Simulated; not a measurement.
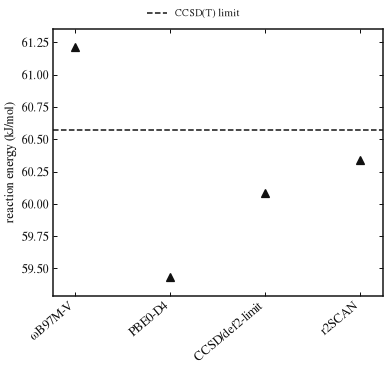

Electronic reaction energy of C₂H₁₀BNSi (BN(C)[SiH2]C) + H₂S (S) → CH₄S (CS) + CH₈BNSi (BN(C)[SiH3]) (SMILES in brackets) at several levels (functionals in def2-TZVPP unless a basis is named), isolated molecules at PBE0-D4 triple-zeta geometries, minima by their frequencies, no zero-point or thermal terms. The line is frozen-core CCSD(T) at the basis limit (MP2 extrapolated from triple and quadruple zeta, plus CCSD(T) less MP2 in a smaller set). No dispersion term is added to r2SCAN.

Which level comes closest to the line (CCSD(T) limit), and which misses most?

Closest r2SCAN (60.3 kJ/mol), against 60.6 kJ/mol; farthest PBE0-D4 (59.4 kJ/mol).

What range do the values span, the line included?

From 59.4 kJ/mol (PBE0-D4) to 61.2 kJ/mol (ωB97M-V).

Note: one conformer of each flexible molecule.
